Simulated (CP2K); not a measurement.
# CH5BN2 (SMILES NC1BN1) at AM1

What is the energy change on altering one bond length of CH5BN2 at AM1? 

Program for the calculation: CP2K 2026.2.

5 further runs of the same task are left out: 2 that didn't finish, 3 set aside as unsound or not needed.

## 1. The structure to begin with

The species is CH5BN2 (9 atoms), meant as a singlet with charge 0. SMILES: `NC1BN1`. The coordinates come from a PBE0-D4/def2-TZVP relaxation. This is one conformer, not always the lowest.

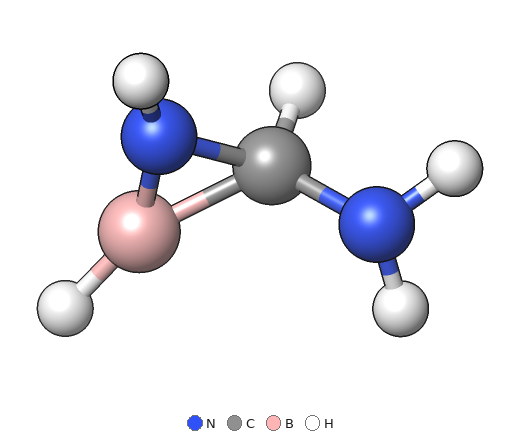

Viewed from a chosen angle; nitrogen blue, carbon grey, boron pink, hydrogen white.

## 2. A single-point energy at AM1

run.inp reads:

```
&GLOBAL
   PROJECT run
   RUN_TYPE ENERGY
   PRINT_LEVEL MEDIUM
&END GLOBAL

&FORCE_EVAL
   METHOD QUICKSTEP
   &DFT
      &QS
         METHOD AM1
         EPS_DEFAULT 1.0E-10
         &SE
            &COULOMB
               CUTOFF [angstrom] 50
               RC_RANGE [angstrom] 0
            &END COULOMB
            &EXCHANGE
               CUTOFF [angstrom] 50
               RC_RANGE [angstrom] 0
            &END EXCHANGE
         &END SE
      &END QS
      # isolated system
      &POISSON
         PERIODIC NONE
         POISSON_SOLVER ANALYTIC
      &END POISSON
      # self-consistent field
      &SCF
         SCF_GUESS ATOMIC
         EPS_SCF 1.0E-07
         MAX_SCF 100
         ADDED_MOS 8
         &DIAGONALIZATION
            ALGORITHM STANDARD
         &END DIAGONALIZATION
         &MIXING
            METHOD DIRECT_P_MIXING
            ALPHA 0.4
         &END MIXING
      &END SCF
      # extra output
      &PRINT
         &MOMENTS
            PERIODIC F
            REFERENCE COM
            MAX_MOMENT 1
         &END MOMENTS
         &MO ON
            ENERGIES T
            OCCUPATION_NUMBERS T
            NDIGITS 6
            &EACH
               QS_SCF 0
            &END EACH
            ADD_LAST NUMERIC
         &END MO
         &HIRSHFELD OFF
         &END HIRSHFELD
      &END PRINT
   &END DFT
   &SUBSYS
      &CELL
         ABC 18.8 19.9 19.5
         PERIODIC NONE
      &END CELL
      &COORD
         N      0.142900     1.194400    -0.640600
         C     -0.364200    -0.077200    -0.222300
         B      0.591200    -1.194100     0.303200
         N     -0.130500    -0.469900     1.171500
         H      0.784000     1.117400    -1.417000
         H     -0.589900     1.842600    -0.892400
         H     -1.366400    -0.317200    -0.582700
         H      1.414200    -2.039000     0.194700
         H     -0.392800    -0.103200     2.068300
      &END COORD
      &TOPOLOGY
         &CENTER_COORDINATES
         &END CENTER_COORDINATES
      &END TOPOLOGY
   &END SUBSYS
&END FORCE_EVAL
```

The run is started by

```
OMP_NUM_THREADS=1 cp2k.psmp -i run.inp > run.out 2>&1
```

What it wrote:

```text
CP2K| version string:                                       CP2K version 2026.2
[...]
 GLOBAL| Method name                                                        CP2K
[...]
 GLOBAL| Run type                                                         ENERGY
[...]
                             - Atoms:                                          9
[...]
                             - Spherical basis functions:                     21
[...]
 Number of electrons:                                                         22
[...]
     1 P_Mix/Diag. 0.40E+00    0.0     0.73477698       -18.1986639061 -1.82E+01
[...]
    17 DIIS/Diag.  0.41E-07    0.0     0.00000006       -24.9654226193 -9.24E-14
  *** SCF run converged in    17 steps ***
  Core-core repulsion energy [eV]:                           1352.53981316031150
  Core Hamiltonian energy [eV]:                             -1081.52600547825523
  Two-electron integral energy [eV]:                        -1900.71501143535511
  Electronic energy [eV]:                                   -2031.88351119593312
  Total energy [eV]:                                         -679.34369803562151
  Atomic reference energy [eV]:                               680.72274834738607
  Heat of formation [kcal/mol]:                                31.80165819668239
[...]
 SE_DIPOLE| Moment [Debye]          0.49509746       0.47291146       0.43115175
 SE_DIPOLE| Derivative [a.u.]       0.00000000       0.00000000       0.00000000
 ENERGY| Total FORCE_EVAL ( QS ) energy [hartree]            -24.965422619325579
[...]
```

Run time: 0.22 s. Hardware: 1 thread of Arm Neoverse V2, shared host.

## 3. The distorted shape, same level

mol.inp reads:

```
&GLOBAL
 PROJECT mol
 RUN_TYPE ENERGY
 PRINT_LEVEL MEDIUM
&END GLOBAL
&FORCE_EVAL
 METHOD QUICKSTEP
 &DFT
  CHARGE 0
  MULTIPLICITY 1
  # Quickstep
  &QS
   METHOD AM1
   EPS_DEFAULT 1.0E-10
   &SE
    &COULOMB
     CUTOFF [angstrom] 50
     RC_RANGE [angstrom] 0
    &END COULOMB
    &EXCHANGE
     CUTOFF [angstrom] 50
     RC_RANGE [angstrom] 0
    &END EXCHANGE
   &END SE
  &END QS
  &POISSON
   PERIODIC NONE
   POISSON_SOLVER ANALYTIC
  &END POISSON
  &SCF
   SCF_GUESS ATOMIC
   EPS_SCF 1.0E-07
   MAX_SCF 100
   ADDED_MOS 8
   &DIAGONALIZATION
    ALGORITHM STANDARD
   &END DIAGONALIZATION
   &MIXING
    METHOD DIRECT_P_MIXING
    ALPHA 0.4
   &END MIXING
  &END SCF
  &PRINT
   &MOMENTS
    PERIODIC F
    REFERENCE COM
    MAX_MOMENT 1
   &END MOMENTS
   &MO ON
    ENERGIES T
    OCCUPATION_NUMBERS T
    NDIGITS 6
    &EACH
     QS_SCF 0
    &END EACH
    ADD_LAST NUMERIC
   &END MO
   &HIRSHFELD OFF
   &END HIRSHFELD
  &END PRINT
 &END DFT
 &SUBSYS
  # box in angstrom
  &CELL
   ABC [angstrom] 18.8 20.1 19.5
   PERIODIC NONE
  &END CELL
  &COORD
   N      0.362742     0.999938    -0.565059
   C     -0.144358    -0.271662    -0.146759
   B      0.811042    -1.388562     0.378741
   N      0.089342    -0.664362     1.247041
   H      1.003842     0.922938    -1.341459
   H     -0.589900     1.842600    -0.892400
   H     -1.146558    -0.511662    -0.507159
   H      1.634042    -2.233462     0.270241
   H     -0.172958    -0.297662     2.143841
  &END COORD
  &TOPOLOGY
   &CENTER_COORDINATES
   &END CENTER_COORDINATES
  &END TOPOLOGY
 &END SUBSYS
&END FORCE_EVAL
```

The run is started by

```
OMP_NUM_THREADS=1 cp2k.psmp -i mol.inp -o mol.out
```

What it wrote:

```text
CP2K| version string:                                       CP2K version 2026.2
[...]
 GLOBAL| Method name                                                        CP2K
[...]
 GLOBAL| Run type                                                         ENERGY
[...]
                             - Atoms:                                          9
[...]
                             - Spherical basis functions:                     21
[...]
 Number of electrons:                                                         22
[...]
     1 P_Mix/Diag. 0.40E+00    0.0     0.73227134       -18.3201293244 -1.83E+01
[...]
    20 DIIS/Diag.  0.27E-07    0.0     0.00000004       -24.9189094479  0.00E+00
  *** SCF run converged in    20 steps ***
  Core-core repulsion energy [eV]:                           1337.51438712465597
  Core Hamiltonian energy [eV]:                             -1077.79079270359148
  Two-electron integral energy [eV]:                        -1875.60320939079202
  Electronic energy [eV]:                                   -2015.59239739898749
  Total energy [eV]:                                         -678.07801027433175
  Atomic reference energy [eV]:                               680.72274834738607
  Heat of formation [kcal/mol]:                                60.98911366867015
[...]
 SE_DIPOLE| Moment [Debye]          0.58578052       0.41577315       0.47912748
 SE_DIPOLE| Derivative [a.u.]       0.00000000       0.00000000       0.00000000
 ENERGY| Total FORCE_EVAL ( QS ) energy [hartree]            -24.918909447927838
[...]
```

Wall time 0.22 s (1 thread of Arm Neoverse V2, shared host).

## 4. Results

Level: AM1.

| quantity | value |
| --- | --- |
| first shape: total energy | -24.96542 Eh |
| first shape: dipole moment | 0.81 D |
| first shape: HOMO energy | -9.54 eV |
| first shape: LUMO energy | 2.01 eV |
| first shape: HOMO–LUMO gap | 11.54 eV |
| first shape: heat of formation | 31.8 kcal/mol |
| distorted shape: total energy | -24.91891 Eh |
| distorted shape: dipole moment | 0.86 D |
| distorted shape: HOMO energy | -9.42 eV |
| distorted shape: LUMO energy | 1.98 eV |
| distorted shape: HOMO–LUMO gap | 11.40 eV |
| distorted shape: heat of formation | 61.0 kcal/mol |
| energy change with the N1–H6 bond stretched from 1.010 to 1.313 Å | 1.266 eV |

**Reading.** With the N1–H6 bond stretched from 1.010 to 1.313 Å the energy rises by 1.27 eV (29 kcal/mol). The first shape isn't relaxed at this level, so the change isn't measured from a minimum.
